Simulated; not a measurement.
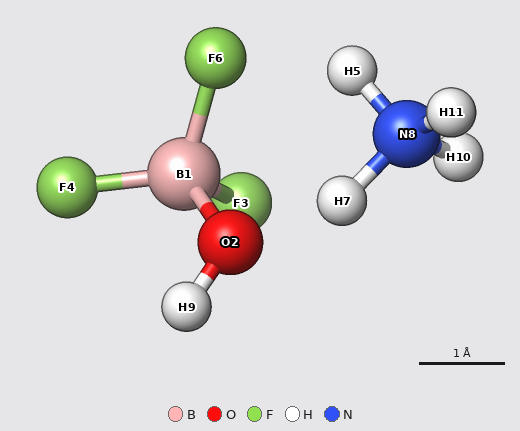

**Figure 1.** The input geometry (ball-and-stick view, seen at a tilt; atoms are numbered from 1 in the order of the input).

**Molecular dynamics of BNH5OF3 (part 1 of 3)**

- system: BNH5OF3
- method: RKS CAM-B3LYP-D4/6-31G

It belongs to a series of runs on one base structure; here: dynamics from the highest image of the converged band. Figures and captions count atoms from 1; the log counts them from 0 in places.

**Input**
```yaml
crystal:
  periodic: [false, false, false]
  atoms:
    - { symbol: B, position_ang: [0.355077, -1.331794, 0.046337] }
    - { symbol: O, position_ang: [0.79138, -0.220949, -0.861977] }
    - { symbol: F, position_ang: [-0.972522, -1.699674, -0.279159] }
    - { symbol: F, position_ang: [1.262436, -2.390148, -0.013484] }
    - { symbol: H, position_ang: [-0.431124, 0.800735, 1.086406] }
    - { symbol: F, position_ang: [0.311797, -0.717198, 1.374858] }
    - { symbol: H, position_ang: [0.018486, 0.91848, -0.473397] }
    - { symbol: "N", position_ang: [-0.64835, 1.417631, 0.273978] }
    - { symbol: H, position_ang: [1.357725, -0.471839, -1.602683] }
    - { symbol: H, position_ang: [-1.623122, 1.30159, 0.001633] }
    - { symbol: H, position_ang: [-0.421783, 2.393068, 0.447489] }
basis:
  gaussian: { orbitals: "6-31G" }
hamiltonian:
  xc: cam_b3lyp
  dispersion: d4
md:
  timestep: 0.5
  n_steps: 200
  ensemble: nve
  temperature: 300.0
  initial_velocities: maxwell_boltzmann
  seed: 10148
```

Machine: 2 threads of Arm Neoverse V2, 24 GiB of memory available, shared host.

Launch command:
```bash
dft run input.yaml --threads 2 --pin off --max-ram 3072MiB --backend cpu --events-out ev --progress --plain --runs-dir out
```

**What the program printed**
```
Engine: dft, aarch64-unknown-linux-gnu
Functional definition: CAM-B3LYP
  parameter alpha = 0.19
  parameter beta = 0.46
  parameter omega = 0.33/bohr
  parameter ac = 0.81
  exchange = (1 - alpha - beta)*b88_x + beta*b88_x_sr(omega) + alpha*exact_x + beta*exact_x_lr(omega)
  correlation = (1 - ac)*vwn5_c + ac*lyp_c
811 factors; integrals over basis functions are off by at most 1.6e-4 eV
331 factors; integrals over basis functions are off by at most 3.4e-7 eV
mean field evaluation 1: about -12438.1037 eV, gradient 6.4e1 eV
mean field evaluation 2: about -12437.8596 eV, gradient 6.8e1 eV
mean field evaluation 4: about -12444.9169 eV, gradient 1.9e0 eV
mean field evaluation 8: about -12444.9128 eV, gradient 1.1e-1 eV
mean field -12444.91278264 eV, -457.3421092970 hartree, gradient 1.3e-5 eV, S^2 0.000000; 0 other end points of the search recorded, 0 dependent functions left out
the calculation of the forces begins
reference -12444.91287521 eV, -457.3421126989 hartree; 26, 26 occupied and 38, 38 virtual orbitals, 811 factors
md step     0: t =     0.00 fs  T =   300.0 K  F+E_penalty+E_count = -12445.04708983 eV  E_kin = 0.349002 eV  conserved = -12444.69808784 eV  (24 SCF iters)
these checks for a lower state are left out or cut short: starts, cluster_reference, orbital_swaps, neighbouring_geometries, increment
811 factors; integrals over basis functions are off by at most 1.5e-4 eV
331 factors; integrals over basis functions are off by at most 3.4e-7 eV
mean field evaluation 16: about -12444.9062 eV, gradient 1.1e0 eV
mean field -12444.89942255 eV, -457.3416183229 hartree, gradient 3.9e-6 eV, S^2 0.000000; 0 other end points of the search recorded, 0 dependent functions left out
the calculation of the forces begins
reference -12444.89951521 eV, -457.3416217280 hartree; 26, 26 occupied and 38, 38 virtual orbitals, 811 factors
md step     1: t =     0.50 fs  T =   288.8 K  F+E_penalty+E_count = -12445.03382931 eV  E_kin = 0.336028 eV  conserved = -12444.69780138 eV  (27 SCF iters, 3 dispersion substeps)
[... from here on the SCF iterations and repeated set-up lines of each step are left out, up to the last step ...]
md step     2: t =     1.00 fs  T =   259.4 K  F+E_penalty+E_count = -12444.99879052 eV  E_kin = 0.301725 eV  conserved = -12444.69706511 eV  (27 SCF iters, 3 dispersion substeps)
md step     3: t =     1.50 fs  T =   221.2 K  F+E_penalty+E_count = -12444.95350817 eV  E_kin = 0.257346 eV  conserved = -12444.69616231 eV  (27 SCF iters, 3 dispersion substeps)
md step     4: t =     2.00 fs  T =   186.3 K  F+E_penalty+E_count = -12444.91211184 eV  E_kin = 0.216672 eV  conserved = -12444.69543936 eV  (28 SCF iters, 3 dispersion substeps)
md step     5: t =     2.50 fs  T =   163.9 K  F+E_penalty+E_count = -12444.88589408 eV  E_kin = 0.190717 eV  conserved = -12444.69517743 eV  (28 SCF iters, 3 dispersion substeps)
md step     6: t =     3.00 fs  T =   157.8 K  F+E_penalty+E_count = -12444.87897355 eV  E_kin = 0.183519 eV  conserved = -12444.69545445 eV  (28 SCF iters, 3 dispersion substeps)
md step     7: t =     3.50 fs  T =   164.2 K  F+E_penalty+E_count = -12444.88709414 eV  E_kin = 0.190987 eV  conserved = -12444.69610757 eV  (28 SCF iters, 3 dispersion substeps)
md step     8: t =     4.00 fs  T =   174.7 K  F+E_penalty+E_count = -12444.90011360 eV  E_kin = 0.203283 eV  conserved = -12444.69683093 eV  (28 SCF iters, 3 dispersion substeps)
md step     9: t =     4.50 fs  T =   180.0 K  F+E_penalty+E_count = -12444.90674759 eV  E_kin = 0.209425 eV  conserved = -12444.69732240 eV  (27 SCF iters, 3 dispersion substeps)
md step    10: t =     5.00 fs  T =   173.6 K  F+E_penalty+E_count = -12444.89936375 eV  E_kin = 0.201986 eV  conserved = -12444.69737777 eV  (27 SCF iters, 3 dispersion substeps)
md step    11: t =     5.50 fs  T =   155.0 K  F+E_penalty+E_count = -12444.87725240 eV  E_kin = 0.180314 eV  conserved = -12444.69693804 eV  (27 SCF iters, 3 dispersion substeps)
md step    12: t =     6.00 fs  T =   130.1 K  F+E_penalty+E_count = -12444.84747698 eV  E_kin = 0.151335 eV  conserved = -12444.69614182 eV  (27 SCF iters, 3 dispersion substeps)
md step    13: t =     6.50 fs  T =   109.3 K  F+E_penalty+E_count = -12444.82252587 eV  E_kin = 0.127180 eV  conserved = -12444.69534626 eV  (28 SCF iters, 3 dispersion substeps)
md step    14: t =     7.00 fs  T =   102.9 K  F+E_penalty+E_count = -12444.81468753 eV  E_kin = 0.119696 eV  conserved = -12444.69499119 eV  (22 SCF iters, 3 dispersion substeps)
md step    15: t =     7.50 fs  T =   115.3 K  F+E_penalty+E_count = -12444.82938328 eV  E_kin = 0.134077 eV  conserved = -12444.69530633 eV  (21 SCF iters, 3 dispersion substeps)
md step    16: t =     8.00 fs  T =   142.4 K  F+E_penalty+E_count = -12444.86175789 eV  E_kin = 0.165639 eV  conserved = -12444.69611921 eV  (28 SCF iters, 3 dispersion substeps)
md step    17: t =     8.50 fs  T =   173.8 K  F+E_penalty+E_count = -12444.89922780 eV  E_kin = 0.202234 eV  conserved = -12444.69699418 eV  (27 SCF iters, 3 dispersion substeps)
md step    18: t =     9.00 fs  T =   198.1 K  F+E_penalty+E_count = -12444.92800686 eV  E_kin = 0.230454 eV  conserved = -12444.69755333 eV  (25 SCF iters, 3 dispersion substeps)
md step    19: t =     9.50 fs  T =   207.4 K  F+E_penalty+E_count = -12444.93898316 eV  E_kin = 0.241323 eV  conserved = -12444.69765978 eV  (27 SCF iters, 3 dispersion substeps)
md step    20: t =    10.00 fs  T =   200.0 K  F+E_penalty+E_count = -12444.93009811 eV  E_kin = 0.232719 eV  conserved = -12444.69737875 eV  (27 SCF iters, 3 dispersion substeps)
md step    21: t =    10.50 fs  T =   179.4 K  F+E_penalty+E_count = -12444.90555538 eV  E_kin = 0.208696 eV  conserved = -12444.69685906 eV  (27 SCF iters, 3 dispersion substeps)
md step    22: t =    11.00 fs  T =   152.4 K  F+E_penalty+E_count = -12444.87353319 eV  E_kin = 0.177272 eV  conserved = -12444.69626090 eV  (28 SCF iters, 3 dispersion substeps)
md step    23: t =    11.50 fs  T =   127.0 K  F+E_penalty+E_count = -12444.84354373 eV  E_kin = 0.147795 eV  conserved = -12444.69574832 eV  (28 SCF iters, 3 dispersion substeps)
md step    24: t =    12.00 fs  T =   110.2 K  F+E_penalty+E_count = -12444.82370318 eV  E_kin = 0.128214 eV  conserved = -12444.69548897 eV  (28 SCF iters, 3 dispersion substeps)
md step    25: t =    12.50 fs  T =   105.3 K  F+E_penalty+E_count = -12444.81806826 eV  E_kin = 0.122467 eV  conserved = -12444.69560155 eV  (28 SCF iters, 3 dispersion substeps)
md step    26: t =    13.00 fs  T =   110.7 K  F+E_penalty+E_count = -12444.82487981 eV  E_kin = 0.128814 eV  conserved = -12444.69606605 eV  (27 SCF iters, 3 dispersion substeps)
md step    27: t =    13.50 fs  T =   120.6 K  F+E_penalty+E_count = -12444.83699509 eV  E_kin = 0.140310 eV  conserved = -12444.69668473 eV  (27 SCF iters, 3 dispersion substeps)
md step    28: t =    14.00 fs  T =   127.1 K  F+E_penalty+E_count = -12444.84500477 eV  E_kin = 0.147851 eV  conserved = -12444.69715347 eV  (27 SCF iters, 3 dispersion substeps)
md step    29: t =    14.50 fs  T =   124.4 K  F+E_penalty+E_count = -12444.84191870 eV  E_kin = 0.144711 eV  conserved = -12444.69720729 eV  (27 SCF iters, 3 dispersion substeps)
md step    30: t =    15.00 fs  T =   112.1 K  F+E_penalty+E_count = -12444.82718361 eV  E_kin = 0.130416 eV  conserved = -12444.69676718 eV  (27 SCF iters, 3 dispersion substeps)
md step    31: t =    15.50 fs  T =    96.0 K  F+E_penalty+E_count = -12444.80775531 eV  E_kin = 0.111723 eV  conserved = -12444.69603259 eV  (27 SCF iters, 3 dispersion substeps)
md step    32: t =    16.00 fs  T =    85.5 K  F+E_penalty+E_count = -12444.79491233 eV  E_kin = 0.099484 eV  conserved = -12444.69542798 eV  (27 SCF iters, 3 dispersion substeps)
md step    33: t =    16.50 fs  T =    88.1 K  F+E_penalty+E_count = -12444.79781553 eV  E_kin = 0.102478 eV  conserved = -12444.69533797 eV  (28 SCF iters, 3 dispersion substeps)
md step    34: t =    17.00 fs  T =   104.9 K  F+E_penalty+E_count = -12444.81781224 eV  E_kin = 0.122012 eV  conserved = -12444.69580028 eV  (28 SCF iters, 3 dispersion substeps)
md step    35: t =    17.50 fs  T =   130.1 K  F+E_penalty+E_count = -12444.84786583 eV  E_kin = 0.151382 eV  conserved = -12444.69648354 eV  (27 SCF iters, 3 dispersion substeps)
md step    36: t =    18.00 fs  T =   155.1 K  F+E_penalty+E_count = -12444.87738627 eV  E_kin = 0.180396 eV  conserved = -12444.69698990 eV  (27 SCF iters, 3 dispersion substeps)
md step    37: t =    18.50 fs  T =   172.8 K  F+E_penalty+E_count = -12444.89820135 eV  E_kin = 0.201061 eV  conserved = -12444.69714010 eV  (25 SCF iters, 3 dispersion substeps)
md step    38: t =    19.00 fs  T =   180.9 K  F+E_penalty+E_count = -12444.90747781 eV  E_kin = 0.210473 eV  conserved = -12444.69700481 eV  (27 SCF iters, 3 dispersion substeps)
md step    39: t =    19.50 fs  T =   180.6 K  F+E_penalty+E_count = -12444.90690696 eV  E_kin = 0.210144 eV  conserved = -12444.69676305 eV  (27 SCF iters, 3 dispersion substeps)
md step    40: t =    20.00 fs  T =   175.0 K  F+E_penalty+E_count = -12444.90011099 eV  E_kin = 0.203553 eV  conserved = -12444.69655772 eV  (27 SCF iters, 3 dispersion substeps)
md step    41: t =    20.50 fs  T =   166.8 K  F+E_penalty+E_count = -12444.89044562 eV  E_kin = 0.194016 eV  conserved = -12444.69642931 eV  (27 SCF iters, 3 dispersion substeps)
md step    42: t =    21.00 fs  T =   158.1 K  F+E_penalty+E_count = -12444.88025829 eV  E_kin = 0.183922 eV  conserved = -12444.69633580 eV  (27 SCF iters, 3 dispersion substeps)
md step    43: t =    21.50 fs  T =   150.5 K  F+E_penalty+E_count = -12444.87135689 eV  E_kin = 0.175125 eV  conserved = -12444.69623230 eV  (28 SCF iters, 3 dispersion substeps)
md step    44: t =    22.00 fs  T =   145.6 K  F+E_penalty+E_count = -12444.86554046 eV  E_kin = 0.169388 eV  conserved = -12444.69615219 eV  (28 SCF iters, 3 dispersion substeps)
md step    45: t =    22.50 fs  T =   144.3 K  F+E_penalty+E_count = -12444.86405945 eV  E_kin = 0.167856 eV  conserved = -12444.69620376 eV  (27 SCF iters, 3 dispersion substeps)
md step    46: t =    23.00 fs  T =   145.8 K  F+E_penalty+E_count = -12444.86611768 eV  E_kin = 0.169669 eV  conserved = -12444.69644896 eV  (27 SCF iters, 3 dispersion substeps)
md step    47: t =    23.50 fs  T =   147.3 K  F+E_penalty+E_count = -12444.86814571 eV  E_kin = 0.171374 eV  conserved = -12444.69677167 eV  (27 SCF iters, 3 dispersion substeps)
md step    48: t =    24.00 fs  T =   145.0 K  F+E_penalty+E_count = -12444.86563065 eV  E_kin = 0.168724 eV  conserved = -12444.69690657 eV  (27 SCF iters, 3 dispersion substeps)
md step    49: t =    24.50 fs  T =   137.8 K  F+E_penalty+E_count = -12444.85695890 eV  E_kin = 0.160294 eV  conserved = -12444.69666479 eV  (27 SCF iters, 3 dispersion substeps)
md step    50: t =    25.00 fs  T =   128.8 K  F+E_penalty+E_count = -12444.84598722 eV  E_kin = 0.149822 eV  conserved = -12444.69616475 eV  (27 SCF iters, 3 dispersion substeps)
md step    51: t =    25.50 fs  T =   124.1 K  F+E_penalty+E_count = -12444.84014502 eV  E_kin = 0.144350 eV  conserved = -12444.69579456 eV  (27 SCF iters, 3 dispersion substeps)
md step    52: t =    26.00 fs  T =   128.0 K  F+E_penalty+E_count = -12444.84477482 eV  E_kin = 0.148910 eV  conserved = -12444.69586499 eV  (28 SCF iters, 3 dispersion substeps)
md step    53: t =    26.50 fs  T =   139.6 K  F+E_penalty+E_count = -12444.85866160 eV  E_kin = 0.162354 eV  conserved = -12444.69630808 eV  (28 SCF iters, 3 dispersion substeps)
md step    54: t =    27.00 fs  T =   153.2 K  F+E_penalty+E_count = -12444.87498247 eV  E_kin = 0.178213 eV  conserved = -12444.69676898 eV  (28 SCF iters, 3 dispersion substeps)
md step    55: t =    27.50 fs  T =   162.9 K  F+E_penalty+E_count = -12444.88644829 eV  E_kin = 0.189497 eV  conserved = -12444.69695145 eV  (28 SCF iters, 3 dispersion substeps)
md step    56: t =    28.00 fs  T =   165.9 K  F+E_penalty+E_count = -12444.88977345 eV  E_kin = 0.192951 eV  conserved = -12444.69682206 eV  (25 SCF iters, 3 dispersion substeps)
md step    57: t =    28.50 fs  T =   163.2 K  F+E_penalty+E_count = -12444.88639412 eV  E_kin = 0.189847 eV  conserved = -12444.69654740 eV  (28 SCF iters, 3 dispersion substeps)
md step    58: t =    29.00 fs  T =   158.0 K  F+E_penalty+E_count = -12444.88013580 eV  E_kin = 0.183812 eV  conserved = -12444.69632406 eV  (27 SCF iters, 3 dispersion substeps)
md step    59: t =    29.50 fs  T =   153.0 K  F+E_penalty+E_count = -12444.87428041 eV  E_kin = 0.178023 eV  conserved = -12444.69625730 eV  (27 SCF iters, 3 dispersion substeps)
md step    60: t =    30.00 fs  T =   149.2 K  F+E_penalty+E_count = -12444.86991723 eV  E_kin = 0.173587 eV  conserved = -12444.69633064 eV  (28 SCF iters, 3 dispersion substeps)
md step    61: t =    30.50 fs  T =   145.8 K  F+E_penalty+E_count = -12444.86610255 eV  E_kin = 0.169653 eV  conserved = -12444.69644909 eV  (28 SCF iters, 3 dispersion substeps)
md step    62: t =    31.00 fs  T =   141.6 K  F+E_penalty+E_count = -12444.86122468 eV  E_kin = 0.164709 eV  conserved = -12444.69651562 eV  (28 SCF iters, 3 dispersion substeps)
md step    63: t =    31.50 fs  T =   135.8 K  F+E_penalty+E_count = -12444.85443472 eV  E_kin = 0.157937 eV  conserved = -12444.69649762 eV  (28 SCF iters, 3 dispersion substeps)
md step    64: t =    32.00 fs  T =   128.7 K  F+E_penalty+E_count = -12444.84613378 eV  E_kin = 0.149688 eV  conserved = -12444.69644561 eV  (28 SCF iters, 3 dispersion substeps)
md step    65: t =    32.50 fs  T =   121.1 K  F+E_penalty+E_count = -12444.83728021 eV  E_kin = 0.140849 eV  conserved = -12444.69643143 eV  (28 SCF iters, 3 dispersion substeps)
md step    66: t =    33.00 fs  T =   113.4 K  F+E_penalty+E_count = -12444.82842044 eV  E_kin = 0.131974 eV  conserved = -12444.69644666 eV  (28 SCF iters, 3 dispersion substeps)
md step    67: t =    33.50 fs  T =   106.1 K  F+E_penalty+E_count = -12444.81985570 eV  E_kin = 0.123480 eV  conserved = -12444.69637577 eV  (28 SCF iters, 3 dispersion substeps)
md step    68: t =    34.00 fs  T =   100.6 K  F+E_penalty+E_count = -12444.81319393 eV  E_kin = 0.117058 eV  conserved = -12444.69613635 eV  (28 SCF iters, 3 dispersion substeps)
md step    69: t =    34.50 fs  T =   100.1 K  F+E_penalty+E_count = -12444.81227982 eV  E_kin = 0.116421 eV  conserved = -12444.69585905 eV  (28 SCF iters, 3 dispersion substeps)
md step    70: t =    35.00 fs  T =   107.7 K  F+E_penalty+E_count = -12444.82112685 eV  E_kin = 0.125292 eV  conserved = -12444.69583514 eV  (28 SCF iters, 3 dispersion substeps)
md step    71: t =    35.50 fs  T =   123.4 K  F+E_penalty+E_count = -12444.83977860 eV  E_kin = 0.143576 eV  conserved = -12444.69620273 eV  (27 SCF iters, 3 dispersion substeps)
md step    72: t =    36.00 fs  T =   142.4 K  F+E_penalty+E_count = -12444.86246722 eV  E_kin = 0.165714 eV  conserved = -12444.69675278 eV  (27 SCF iters, 3 dispersion substeps)
md step    73: t =    36.50 fs  T =   157.8 K  F+E_penalty+E_count = -12444.88068918 eV  E_kin = 0.183568 eV  conserved = -12444.69712111 eV  (27 SCF iters, 3 dispersion substeps)
md step    74: t =    37.00 fs  T =   164.5 K  F+E_penalty+E_count = -12444.88853918 eV  E_kin = 0.191425 eV  conserved = -12444.69711375 eV  (28 SCF iters, 3 dispersion substeps)
md step    75: t =    37.50 fs  T =   162.4 K  F+E_penalty+E_count = -12444.88570244 eV  E_kin = 0.188896 eV  conserved = -12444.69680687 eV  (25 SCF iters, 3 dispersion substeps)
md step    76: t =    38.00 fs  T =   154.8 K  F+E_penalty+E_count = -12444.87650500 eV  E_kin = 0.180092 eV  conserved = -12444.69641289 eV  (28 SCF iters, 3 dispersion substeps)
md step    77: t =    38.50 fs  T =   146.7 K  F+E_penalty+E_count = -12444.86681406 eV  E_kin = 0.170702 eV  conserved = -12444.69611249 eV  (28 SCF iters, 3 dispersion substeps)
md step    78: t =    39.00 fs  T =   142.1 K  F+E_penalty+E_count = -12444.86125643 eV  E_kin = 0.165275 eV  conserved = -12444.69598118 eV  (28 SCF iters, 3 dispersion substeps)
md step    79: t =    39.50 fs  T =   142.6 K  F+E_penalty+E_count = -12444.86194213 eV  E_kin = 0.165931 eV  conserved = -12444.69601073 eV  (28 SCF iters, 3 dispersion substeps)
md step    80: t =    40.00 fs  T =   148.1 K  F+E_penalty+E_count = -12444.86848602 eV  E_kin = 0.172324 eV  conserved = -12444.69616166 eV  (28 SCF iters, 3 dispersion substeps)
md step    81: t =    40.50 fs  T =   156.6 K  F+E_penalty+E_count = -12444.87858384 eV  E_kin = 0.182188 eV  conserved = -12444.69639548 eV  (28 SCF iters, 3 dispersion substeps)
md step    82: t =    41.00 fs  T =   165.0 K  F+E_penalty+E_count = -12444.88865842 eV  E_kin = 0.191990 eV  conserved = -12444.69666882 eV  (28 SCF iters, 3 dispersion substeps)
md step    83: t =    41.50 fs  T =   170.0 K  F+E_penalty+E_count = -12444.89462302 eV  E_kin = 0.197711 eV  conserved = -12444.69691182 eV  (28 SCF iters, 3 dispersion substeps)
md step    84: t =    42.00 fs  T =   168.5 K  F+E_penalty+E_count = -12444.89304351 eV  E_kin = 0.196022 eV  conserved = -12444.69702154 eV  (28 SCF iters, 3 dispersion substeps)
md step    85: t =    42.50 fs  T =   159.7 K  F+E_penalty+E_count = -12444.88273196 eV  E_kin = 0.185835 eV  conserved = -12444.69689731 eV  (28 SCF iters, 3 dispersion substeps)
md step    86: t =    43.00 fs  T =   145.9 K  F+E_penalty+E_count = -12444.86622555 eV  E_kin = 0.169719 eV  conserved = -12444.69650637 eV  (28 SCF iters, 3 dispersion substeps)
md step    87: t =    43.50 fs  T =   132.5 K  F+E_penalty+E_count = -12444.85010130 eV  E_kin = 0.154135 eV  conserved = -12444.69596649 eV  (28 SCF iters, 3 dispersion substeps)
md step    88: t =    44.00 fs  T =   126.7 K  F+E_penalty+E_count = -12444.84295694 eV  E_kin = 0.147392 eV  conserved = -12444.69556521 eV  (28 SCF iters, 3 dispersion substeps)
md step    89: t =    44.50 fs  T =   133.5 K  F+E_penalty+E_count = -12444.85095917 eV  E_kin = 0.155351 eV  conserved = -12444.69560792 eV  (28 SCF iters, 3 dispersion substeps)
md step    90: t =    45.00 fs  T =   152.3 K  F+E_penalty+E_count = -12444.87336300 eV  E_kin = 0.177224 eV  conserved = -12444.69613927 eV  (28 SCF iters, 3 dispersion substeps)
md step    91: t =    45.50 fs  T =   176.3 K  F+E_penalty+E_count = -12444.90196164 eV  E_kin = 0.205115 eV  conserved = -12444.69684647 eV  (28 SCF iters, 3 dispersion substeps)
md step    92: t =    46.00 fs  T =   196.3 K  F+E_penalty+E_count = -12444.92570874 eV  E_kin = 0.228389 eV  conserved = -12444.69731927 eV  (28 SCF iters, 3 dispersion substeps)
md step    93: t =    46.50 fs  T =   205.8 K  F+E_penalty+E_count = -12444.93683773 eV  E_kin = 0.239463 eV  conserved = -12444.69737516 eV  (25 SCF iters, 3 dispersion substeps)
md step    94: t =    47.00 fs  T =   203.5 K  F+E_penalty+E_count = -12444.93380643 eV  E_kin = 0.236693 eV  conserved = -12444.69711310 eV  (25 SCF iters, 3 dispersion substeps)
md step    95: t =    47.50 fs  T =   192.0 K  F+E_penalty+E_count = -12444.92010263 eV  E_kin = 0.223369 eV  conserved = -12444.69673367 eV  (25 SCF iters, 3 dispersion substeps)
md step    96: t =    48.00 fs  T =   176.2 K  F+E_penalty+E_count = -12444.90133653 eV  E_kin = 0.204960 eV  conserved = -12444.69637638 eV  (25 SCF iters, 3 dispersion substeps)
md step    97: t =    48.50 fs  T =   160.7 K  F+E_penalty+E_count = -12444.88302292 eV  E_kin = 0.186927 eV  conserved = -12444.69609589 eV  (25 SCF iters, 3 dispersion substeps)
md step    98: t =    49.00 fs  T =   149.3 K  F+E_penalty+E_count = -12444.86955137 eV  E_kin = 0.173630 eV  conserved = -12444.69592143 eV  (24 SCF iters, 3 dispersion substeps)
md step    99: t =    49.50 fs  T =   144.2 K  F+E_penalty+E_count = -12444.86360279 eV  E_kin = 0.167706 eV  conserved = -12444.69589658 eV  (24 SCF iters, 3 dispersion substeps)
md step   100: t =    50.00 fs  T =   145.6 K  F+E_penalty+E_count = -12444.86546339 eV  E_kin = 0.169403 eV  conserved = -12444.69606075 eV  (28 SCF iters, 3 dispersion substeps)
```

The CAM-B3LYP-D4/6-31G dynamics run behind this (11 atoms in its input) needed 5.4 min of wall time on 2 threads of Arm Neoverse V2. The machine was shared, so the time is rough. The program was a development build.
